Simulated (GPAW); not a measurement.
# The basis that the transmission of a W chain with one B atom in line needs, part 2 of 2

How well does a W chain with one B atom in line conduct at low bias, and how far do basis and functional move the answer?

GPAW 26.7.0; GPAW LCAO, PAW setups; Landauer transmission from Green's functions with principal layers (ASE), zero bias.

So far, transmission at the Fermi level (one spin): step 2 (double-zeta polarised basis, PBE, GPAW) 2.92; step 3 (basis szp(dzp), PBE, GPAW) 2.90; step 4 (basis sz(dzp), PBE, GPAW) 2.89; step 5 (LDA) 2.91.

### Step 8. Smearing 0.2: width = 0.2

Smearing helps the SCF of a metal converge, but it blurs occupations at band edges near the Fermi level.

This step: GPAW LCAO, PAW setups; Landauer transmission from Green's functions with principal layers (ASE), zero bias (GPAW 26.7.0).

Contents of run.py:

```python
import json
import numpy as np
from ase import Atoms
from ase.transport.calculators import TransportCalculator
from gpaw import GPAW, FermiDirac
from gpaw.lcao.tools import get_lcao_hamiltonian
from scipy.linalg import eigh

# The junction with lead layers at both ends, along the third cell vector
device = Atoms(
    ['W', 'W', 'W', 'W', 'W', 'W', 'W', 'B', 'W', 'W', 'W', 'W', 'W', 'W', 'W'],
    positions=[
        [4.50000, 4.50000, 1.12500],
        [4.50000, 4.50000, 3.37500],
        [4.50000, 4.50000, 5.62500],
        [4.50000, 4.50000, 7.87500],
        [4.50000, 4.50000, 10.12500],
        [4.50000, 4.50000, 12.37500],
        [4.50000, 4.50000, 14.62500],
        [4.50000, 4.50000, 16.49620],
        [4.50000, 4.50000, 18.36740],
        [4.50000, 4.50000, 20.61740],
        [4.50000, 4.50000, 22.86740],
        [4.50000, 4.50000, 25.11740],
        [4.50000, 4.50000, 27.36740],
        [4.50000, 4.50000, 29.61740],
        [4.50000, 4.50000, 31.86740]],
    cell=[[9.0, 0.0, 0.0], [0.0, 9.0, 0.0], [0.0, 0.0, 32.9924]],
    pbc=True)

# One principal layer of the lead: the first 5 atoms of the device
lead = Atoms(
    ['W', 'W', 'W', 'W', 'W'],
    positions=[
        [4.50000, 4.50000, 1.12500],
        [4.50000, 4.50000, 3.37500],
        [4.50000, 4.50000, 5.62500],
        [4.50000, 4.50000, 7.87500],
        [4.50000, 4.50000, 10.12500]],
    cell=[[9.0, 0.0, 0.0], [0.0, 9.0, 0.0], [0.0, 0.0, 11.25]],
    pbc=True)

settings = dict(mode='lcao', basis='dzp', xc='PBE', h=0.2,
                occupations=FermiDirac(0.2), maxiter=250,
                mixer=dict(beta=0.1, nmaxold=8, weight=100.0),
                convergence=dict(density=0.0001))
energies = np.arange(-2, 2 + 1e-9, 0.05)
eta = 0.0001
n1, n2 = 1, 1
# k and -k transmit alike, so half of the mesh across the current serves
mesh = [(i, j) for i in range(n1) for j in range(n2) if (i, j) <= (-i % n1, -j % n2)]
weights = np.array([1 if (i, j) == (-i % n1, -j % n2) else 2 for i, j in mesh]) / (n1 * n2)

# [... helper functions left out ...]
fermi_lead = ground_state(lead, (1, 1, 10), 'lead.txt')
fermi_device = ground_state(device, (1, 1, 3), 'device.txt')
# [... loop over the mesh left out, but for ...]
        # Shift the lead onto the potential of the device's first layer
        shift = ((H[:, 0, 0] - H0[:, 0, 0]) / S0[0, 0]).real.mean()
# [...]
kT = 8.617333e-5 * 300
bias = [0.1, 0.2, 0.5, 1.0, 1.5, 2.0]
# [... integrals and printing left out ...]
```

Started as:

```sh
$ OMP_NUM_THREADS=1 OPENBLAS_NUM_THREADS=1 python run.py
```

What it wrote:

```text
basis functions: device 419, principal layer 145
Fermi level: lead -2.6538 eV, device -2.7343 eV; lead shifted by 0.0018 eV
largest coupling past the next layer 7.88e-06 eV, largest misfit of the first layer 0.083 eV
  E-E_F (eV)   T (one spin)  [channel counts left out]
    -2.000    2.2690e+00
    -1.950    2.2885e+00
    -1.900    2.3075e+00
    -1.850    2.3264e+00
    -1.800    2.3453e+00
    -1.750    2.3662e+00
    -1.700    2.3838e+00
    -1.650    2.4050e+00
    -1.600    2.4262e+00
    -1.550    2.4480e+00
    -1.500    2.4704e+00
    -1.450    2.4934e+00
    -1.400    2.5168e+00
    -1.350    2.5403e+00
    -1.300    2.5641e+00
    -1.250    2.5875e+00
[...]
1.650    1.6893e+00
     1.700    9.0839e-01
     1.750    7.9843e-01
     1.800    7.8838e-01
     1.850    7.7828e-01
     1.900    7.6946e-01
     1.950    7.5961e-01
     2.000    7.4847e-01
conductance at 300 K: 2.9066 G0 a cell; thermopower -0.1223 uV/K
current from the zero-bias T(E) at 0.1 V: 22.519 uA
current from the zero-bias T(E) at 0.2 V: 45.035 uA
current from the zero-bias T(E) at 0.5 V: 112.52 uA
current from the zero-bias T(E) at 1.0 V: 224.47 uA
current from the zero-bias T(E) at 1.5 V: 335.07 uA
current from the zero-bias T(E) at 2.0 V: 443.37 uA
```

Run time: 3.1 min. Hardware: 1 thread of Arm Neoverse V1, shared host; peak memory 1.3 GiB.

Numbers from this step:

```yaml
conductance: 2.907 G₀
largest_coupling_past_the_next_principal_layer: 7.88e-6 eV
largest_misfit_of_the_first_principal_layer: 0.08314 eV
shift_that_aligns_the_lead: 0.001788 eV
transmission_at_the_fermi_level_one_spin: 2.907
```

One spin. Table of transmission, zone mean by energy, zero at the Fermi level:

```csv
energy (eV),"transmission, zone mean"
-2.000,2.27
-1.800,2.35
-1.600,2.43
-1.400,2.52
-1.200,2.61
-1.000,2.70
-0.800,2.76
-0.600,2.82
-0.400,2.86
-0.200,2.89
0.000,2.91
0.200,2.91
0.350,2.92
0.400,2.92
0.600,2.91
0.800,2.88
1.000,2.82
1.200,2.70
1.400,2.47
1.600,1.97
1.800,0.788
2.000,0.748
```

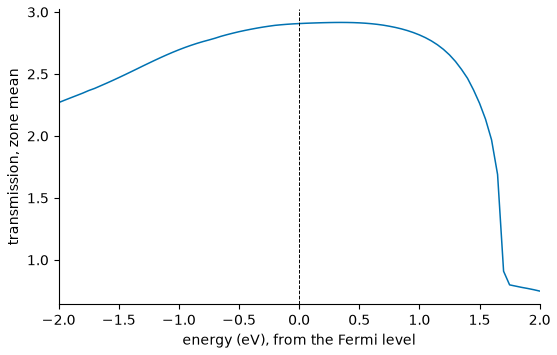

Transmission, zone mean, plotted against energy.

Not self-consistent under bias; the bias window is split evenly. Current through one cell, from the zero-bias transmission against bias:

```csv
bias (V),"current through one cell, from the zero-bias transmission (μA)"
0.100,22.5
0.200,45.0
0.500,113
1.000,224
1.500,335
2.000,443
```

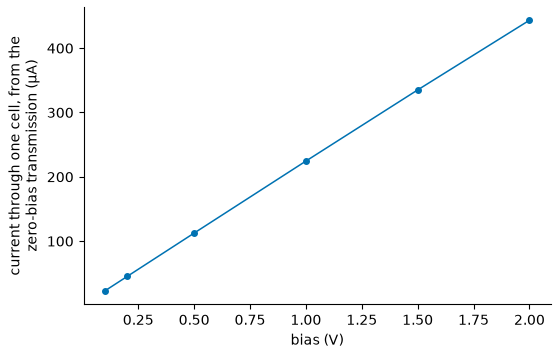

Current through one cell, from the zero-bias transmission, plotted against bias.

The transmission of the three most open eigenchannels by energy, zero at the Fermi level:

```csv
energy (eV),channel 1,channel 2,channel 3
-2.0000,0.852,0.708,0.708
-1.7500,0.862,0.752,0.752
-1.5000,0.866,0.801,0.801
-1.2500,0.869,0.858,0.858
-1.0000,0.911,0.911,0.871
-0.7500,0.950,0.950,0.871
-0.5000,0.974,0.974,0.872
-0.2500,0.987,0.987,0.873
0.0000,0.994,0.994,0.873
0.2500,0.998,0.998,0.872
0.5000,0.998,0.998,0.870
0.7500,0.990,0.990,0.863
1.0000,0.963,0.963,0.853
1.2500,0.894,0.894,0.838
1.5000,0.817,0.713,0.713
1.7500,0.788,0.00602,0.00243
2.0000,0.744,0.00484,1.7e-6
```

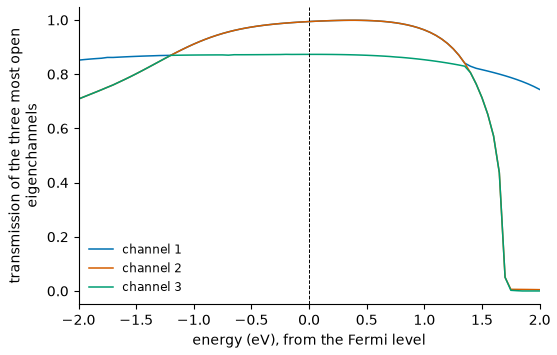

Transmission of the three most open eigenchannels against energy.

The conductance, 2.91 G₀, lies 0.4 % below that of the dzp run.

### Step 9. Broadening 0.01, k-points along the lead 40

The broadening keeps the Green's functions finite; too large a value absorbs electrons where channels are open and leaks them where none are. The lead's own mesh along the current sets its density and potential; where the lead is aligned to the junction's end layer, a rigid shift drops out.

Changes to run.py since step 8:

```diff
@@ -43,3 +43,3 @@
 settings = dict(mode='lcao', basis='dzp', xc='PBE', h=0.2,
-                occupations=FermiDirac(0.2), maxiter=250,
+                occupations=FermiDirac(0.1), maxiter=250,
                 mixer=dict(beta=0.1, nmaxold=8, weight=100.0),
@@ -47,3 +47,3 @@
 energies = np.arange(-2, 2 + 1e-9, 0.05)
-eta = 0.0001
+eta = 0.01
 n1, n2 = 1, 1
@@ -54,3 +54,3 @@
 # [... helper functions left out ...]
-fermi_lead = ground_state(lead, (1, 1, 10), 'lead.txt')
+fermi_lead = ground_state(lead, (1, 1, 40), 'lead.txt')
 fermi_device = ground_state(device, (1, 1, 3), 'device.txt')
```

What it wrote:

```text
basis functions: device 419, principal layer 145
Fermi level: lead -2.6635 eV, device -2.7458 eV; lead shifted by -0.0020 eV
largest coupling past the next layer 7.88e-06 eV, largest misfit of the first layer 0.085 eV
  E-E_F (eV)   T (one spin)  [channel counts left out]
    -2.000    2.0856e+00
    -1.950    2.1052e+00
    -1.900    2.1232e+00
    -1.850    2.1402e+00
    -1.800    2.1567e+00
    -1.750    2.1729e+00
    -1.700    2.1899e+00
    -1.650    2.2069e+00
    -1.600    2.2246e+00
    -1.550    2.2431e+00
    -1.500    2.2623e+00
    -1.450    2.2821e+00
    -1.400    2.3026e+00
    -1.350    2.3236e+00
    -1.300    2.3449e+00
    -1.250    2.3664e+00
[...]
1.650    1.3160e+00
     1.700    8.9134e-01
     1.750    7.4514e-01
     1.800    7.3620e-01
     1.850    7.2704e-01
     1.900    7.1889e-01
     1.950    7.1006e-01
     2.000    7.0023e-01
conductance at 300 K: 2.6732 G0 a cell; thermopower -0.08169 uV/K
current from the zero-bias T(E) at 0.1 V: 20.711 uA
current from the zero-bias T(E) at 0.2 V: 41.412 uA
current from the zero-bias T(E) at 0.5 V: 103.38 uA
current from the zero-bias T(E) at 1.0 V: 205.88 uA
current from the zero-bias T(E) at 1.5 V: 306.81 uA
current from the zero-bias T(E) at 2.0 V: 405.14 uA
```

Wall time 3.5 min (1 thread); peak memory 1.3 GiB.

The run finished with changed settings (eta = 0.01 and lead_nz = 40); it serves as a test.

The two runs compared:

```csv
quantity,this run,sound run,difference
conductance (G₀),2.6732,2.9187,-0.245
largest coupling past the next principal layer (eV),7.883e-6,7.883e-6,-7.2e-11
largest misfit of the first principal layer (eV),0.084566,0.087270,-0.00270
shift that aligns the lead (eV),-0.0020116,-0.0055347,0.00352
transmission at the Fermi level (one spin),2.6738,2.9195,-0.246
```

The two runs differ clearly in the transmission at the Fermi level (one spin): 2.67 against 2.92.

### Step 10. Summary of results

- conductance: 2.92 G₀
- transmission at the Fermi level, mean of the spins: 2.92
- thermopower: about 0 (under 1.5 μV/K)

In the dzp basis the junction conducts 2.92 G₀ at 300 K, with T = 2.92 a spin at the Fermi level; the sz basis reaches that conductance within 10 %. At the Fermi level the three most open eigenchannels pass 0.99, 0.99 and 0.88. Measured against the first run (dzp), the nearest curve is that of szp (r.m.s. 0.097) and the farthest that of sz (0.17). Over the compared runs wall time goes from 95 s (sz) to 192 s (dzp-LDA), on a shared host. The geometry was built from estimated bond lengths and not relaxed, so the numbers describe this model structure. The run had no spin polarisation, so a magnetic state, which chains and small molecules with open shells often have, wasn't tested. Spin-orbit coupling is left out, which matters for the heavy atoms here. An evenly spaced straight chain is an idealisation: free chains tend to dimerise, zigzag or, where a band edge lies near the Fermi level, turn magnetic. The currents use the zero-bias T(E) throughout, which holds only while the bias is small against the distance to the nearest feature. The energy step is wider than the thermal energy, so the conductance and thermopower rest on interpolation of T(E).

[Logs are printed without paths, hosts, clocks, repeated set-up lines and the standing remarks that a program may print on its own settings, such as how far it seeks lower states.]

[Hosts, paths, dates, database ids (printed as entryN), source tags and the programs' standing remarks are cut or masked in the printed files.]
